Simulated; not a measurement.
# HfSiO₄ seen along its three axes

HfSiO₄, tetragonal, space group P4̄m2 (No. 115), a = 3.310 Å and c = 5.450 Å. The picture shows the structure after relaxing cell and atoms with PBEsol.

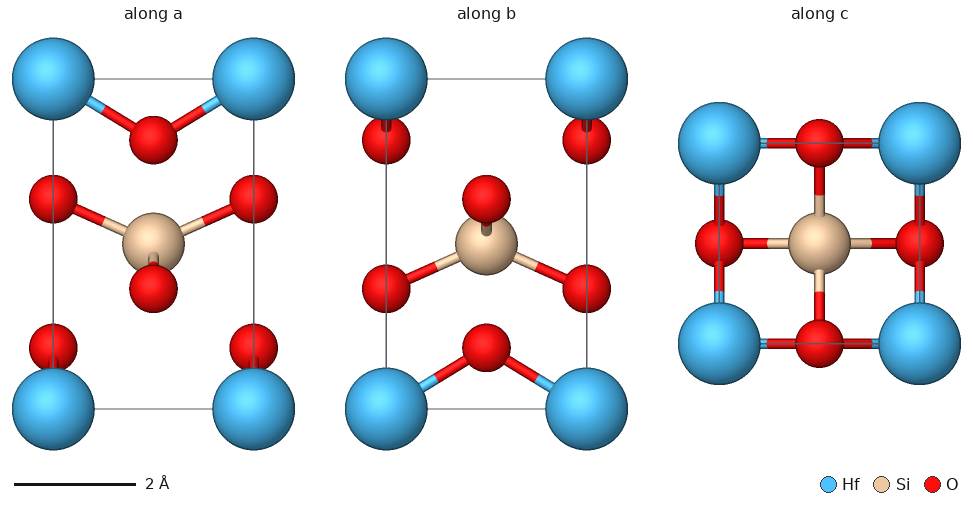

Down c the outline of the cell is a square, 3.31 Å on a side. The other two views show the cell's height c = 5.45 Å.

Atoms that lie behind one another merge in such a view: the 17 balls drawn show at 11 places down a, 11 places down b and 9 places down c.

This arrangement was built for the calculation; it isn't taken from a measured crystal.

Measured cost: 13 s on 8 threads of Arm Neoverse V2, shared host (cell relaxation, PBEsol, HfSiO4, 12 atoms, k-mesh 6×6×6, cutoff 420 eV).
